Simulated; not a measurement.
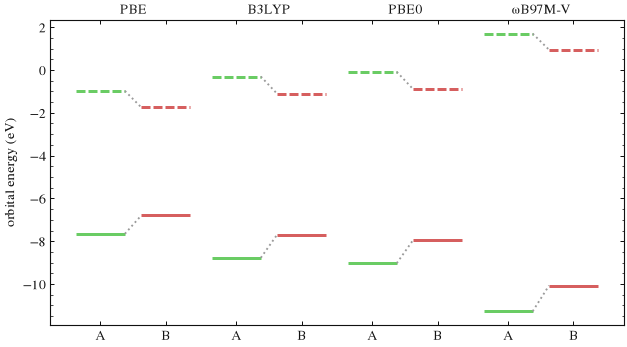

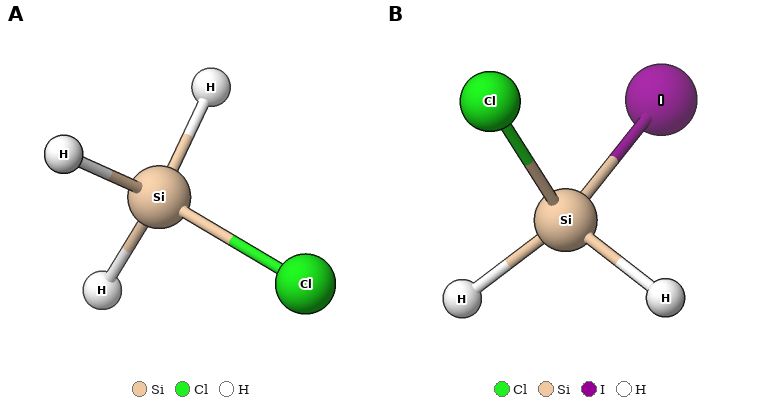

One change: A, SiH₃Cl (SMILES [SiH3]Cl), becomes B, SiH₂ICl (SMILES Cl[SiH2]I). H on Si is replaced by I. HOMO (solid) and LUMO (dashed) computed in def2-TZVPP at PBE0-D4/def2-TZVP geometries, both minima by their frequencies, gas phase. Empty levels above zero depend strongly on the basis.

Question: What does the change do to HOMO and LUMO?

Answer: PBE: the HOMO rises by 0.85 eV, the LUMO falls by 0.77 eV, and the separation goes from 6.68 to 5.05 eV. B3LYP: the HOMO rises by 1.08 eV, the LUMO falls by 0.81 eV, and the separation goes from 8.47 to 6.58 eV. PBE0: the HOMO rises by 1.08 eV, the LUMO falls by 0.81 eV, and the separation goes from 8.94 to 7.06 eV. ωB97M-V: the HOMO rises by 1.20 eV, the LUMO falls by 0.75 eV, and the separation goes from 12.97 to 11.02 eV.

Question: Do the functionals agree on the effect?

Answer: They agree on the direction for both levels; the HOMO shift lies between 0.85 and 1.20 eV and the LUMO shift between −0.81 and −0.75 eV, while the separations themselves differ by up to 6.3 eV between functionals.

Note: core potentials past krypton; spin-orbit coupling is left out, and with I it can shift these values.
